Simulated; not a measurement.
# Calculations on BPN2H8

**1. Relaxation**

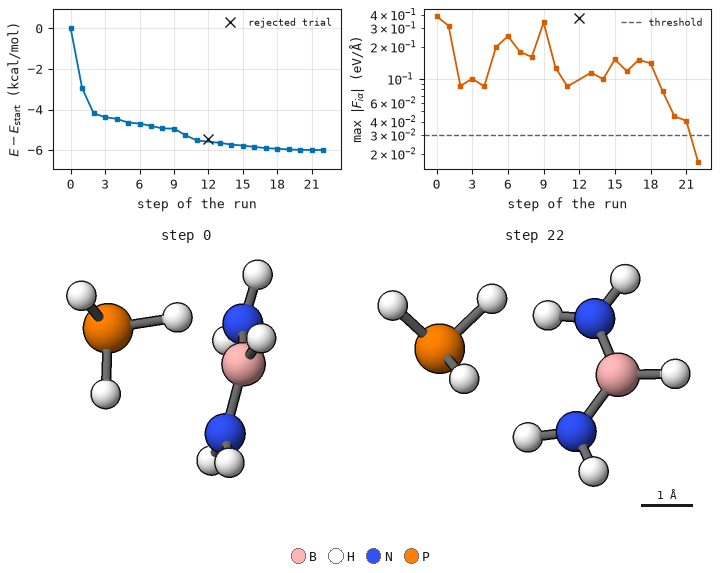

First and last geometry of a relaxation of BPN$_{2}$H$_{8}$, with the history of the run. The picture is a ball-and-stick view, seen from a free direction.

The run was meant to prepare an end point of a later path (reaction) calculation, from a guessed geometry; whether the relaxed structure still is that end point isn't judged here.

Computed with RKS PBE0/6-31G*.

The input:
```yaml
crystal:
  periodic: [false, false, false]
  atoms:
    - { symbol: B, position_ang: [0.032781, -0.269684, -0.280649] }
    - { symbol: H, position_ang: [0.002812, -0.574163, 0.875785] }
    - { symbol: "N", position_ang: [1.285793, -0.190739, -0.921415] }
    - { symbol: H, position_ang: [2.144884, -0.40118, -0.439997] }
    - { symbol: H, position_ang: [1.418584, 0.087644, -1.883173] }
    - { symbol: "N", position_ang: [-1.192912, -0.019735, -0.938536] }
    - { symbol: H, position_ang: [-2.082863, -0.149471, -0.485224] }
    - { symbol: H, position_ang: [-1.272404, 0.205104, -1.919658] }
    - { symbol: P, position_ang: [-0.26164, 2.434347, 1.257438] }
    - { symbol: H, position_ang: [-1.676907, 2.375438, 1.149577] }
    - { symbol: H, position_ang: [-0.30748, 3.003421, 2.567396] }
    - { symbol: H, position_ang: [-0.146149, 1.092818, 1.712657] }
basis:
  gaussian: { orbitals: "6-31G*" }
hamiltonian:
  xc: pbe0
relax:
  f_tol: 0.03
  max_steps: 50
output:
  orbitals: {}
```

Command:
```bash
dft run input.yaml --threads 1 --pin off --max-ram 2048MiB --backend cpu --events-out ev --progress --plain --runs-dir out
```

> Did the run converge, and what did it change?

It converged. The largest move after the best rigid fit is that of H2, 1.69 Å. By element the largest moves are H 1.69 Å, B 0.60 Å, P 0.51 Å, N 0.24 Å. Among the contacts that change: B1–H2 1.196 → 1.202 Å, P9–H11 1.429 → 1.423 Å. Over 21 accepted moves (22 points after the start) the energy falls by 6.00 kcal/mol. The largest force component goes from 0.39 to 0.017 eV/Å. The line search rejected the trial step at point 12 of the run, counted from 0. Cost: 89 s on 1 thread of Arm Neoverse V1 (shared host), peak memory 0.16 GiB.

**2. Relaxation**

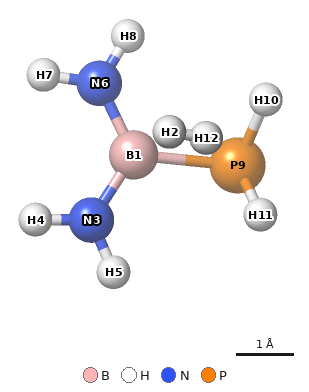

This is the input geometry for a relaxation of BPN2H8. The picture is a ball-and-stick view, seen from a free direction.

The run was meant to prepare an end point of a later path (reaction) calculation, from a guessed geometry; whether the relaxed structure still is that end point isn't judged here.

All numbers below come from an electronic-structure code, RKS PBE0/6-31G*.

Input file:
```yaml
crystal:
  periodic: [false, false, false]
  atoms:
    - { symbol: B, position_ang: [-0.106408, 0.663506, -0.448943] }
    - { symbol: H, position_ang: [-0.35346, -0.140202, 1.80148] }
    - { symbol: "N", position_ang: [1.186149, 0.116774, -0.62037] }
    - { symbol: H, position_ang: [1.358074, -0.785624, -1.038313] }
    - { symbol: H, position_ang: [2.032375, 0.613803, -0.396399] }
    - { symbol: "N", position_ang: [-1.264894, -0.033353, -0.863395] }
    - { symbol: H, position_ang: [-1.240517, -0.930546, -1.324824] }
    - { symbol: H, position_ang: [-2.197352, 0.33091, -0.75729] }
    - { symbol: P, position_ang: [-0.27906, 2.479228, 0.163374] }
    - { symbol: H, position_ang: [-1.438353, 2.313597, 0.969327] }
    - { symbol: H, position_ang: [0.631072, 2.414818, 1.254706] }
    - { symbol: H, position_ang: [-0.383127, 0.550889, 1.954848] }
basis:
  gaussian: { orbitals: "6-31G*" }
hamiltonian:
  xc: pbe0
relax:
  f_tol: 0.03
  max_steps: 50
```

Run as
```bash
dft run input.yaml --threads 1 --pin off --max-ram 2048MiB --backend cpu --events-out ev --progress --plain --runs-dir out
```

Q: Predict the outcome.

A: The atom that moves furthest after the best rigid fit is H12 (1.43 Å). Largest moves by element: H 1.43 Å, P 0.53 Å, N 0.26 Å, B 0.25 Å. Near-neighbour distances that change, for instance: H2–H12 0.709 → 0.745 Å, B1–P9 1.924 → 1.955 Å. Over 24 accepted moves (28 points after the start) the energy falls by 0.305 eV. The largest force component goes from 1.6 to 0.014 eV/Å. The line search rejected the trial steps at points 5, 13, 14, 16 of the run, counted from 0. The forces were under the threshold at step 7 (counted from 0), but the run went on from there. The run took 110 s on 1 thread of Arm Neoverse V1 (shared host), peak memory 0.16 GiB.

The structure at the end:

```xyz
12

B    -0.0089    0.8574   -0.5674
H    -0.8955   -1.0145    2.7160
N     1.2794    0.3136   -0.7709
H     1.4466   -0.6550   -0.9978
H     2.1230    0.8572   -0.6978
N    -1.1774    0.0624   -0.6586
H    -1.1708   -0.9054   -0.9453
H    -2.1049    0.4347   -0.5399
P    -0.1881    2.7808   -0.2682
H    -1.2389    2.7154    0.6889
H     0.8325    2.9029    0.7158
H    -0.9523   -0.7557    2.0195
```

The end point in the same view:

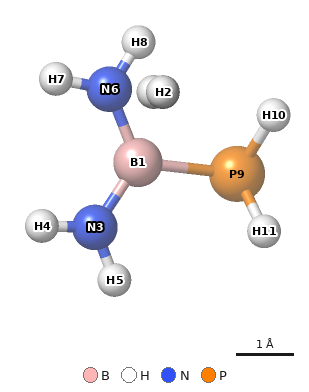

Limits of the set-up: the start holds two separate molecules, 2.2 Å apart at their closest, whose relative position is a soft coordinate and is computed without a dispersion correction.

**3. Path**

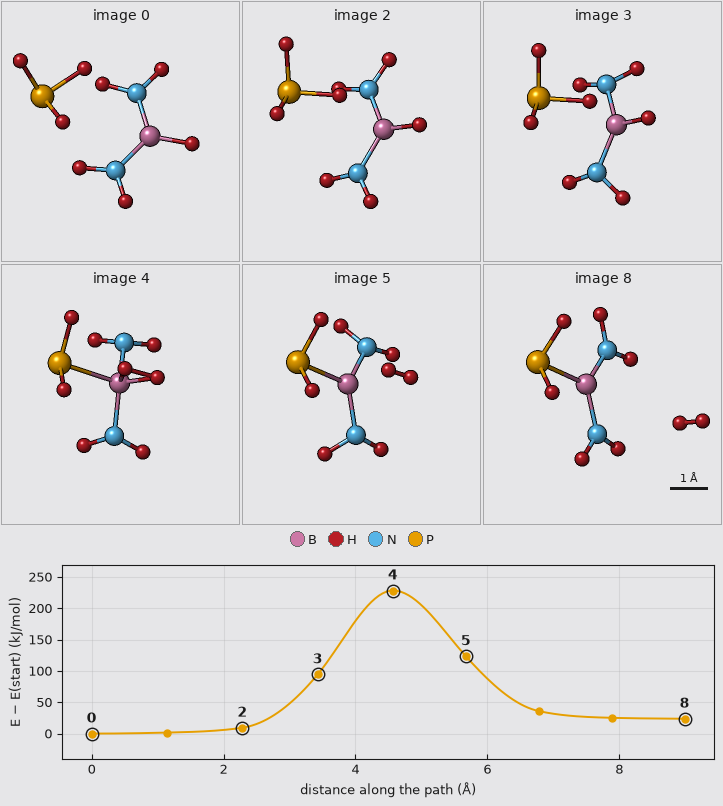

NEB run on BPN2H8, made up at the start of BN2H5 and PH₃. Images are numbered from 0 (start) to 8 (end). Style: ball-and-stick. Shown from a free direction.

Computed with RKS PBE0/6-31G* in the program. Run with 7 movable images; climbing image; force threshold 0.05 eV/Å; iteration limit 49; starting path through a guess of the saddle point.

What happens along the path, and what is the barrier?

Breaking: B–H (1.20 → 3.88 Å), H–P (1.42 → 4.28 Å). Forming: B–P (3.92 → 1.95 Å), H–H (4.08 → 0.75 Å). The highest point, image 4, lies 228.3 kJ/mol above the start and 204.6 kJ/mol above the end; the end is at +23.7 kJ/mol relative to the start. The band converged in 22 iterations. The largest component of the band force went from 11 to 0.013 eV/Å. The climbing image converged on the top of the path. Its vibrational analysis gives one imaginary mode (798i cm⁻¹), as a transition state must have.

Limits of the set-up: the start holds two separate molecules, 3.0 Å apart at their closest, whose relative position is a soft coordinate and is computed without a dispersion correction.

The run took 9.7 min on 1 thread of Arm Neoverse V1, on a shared host, peak memory 0.16 GiB.
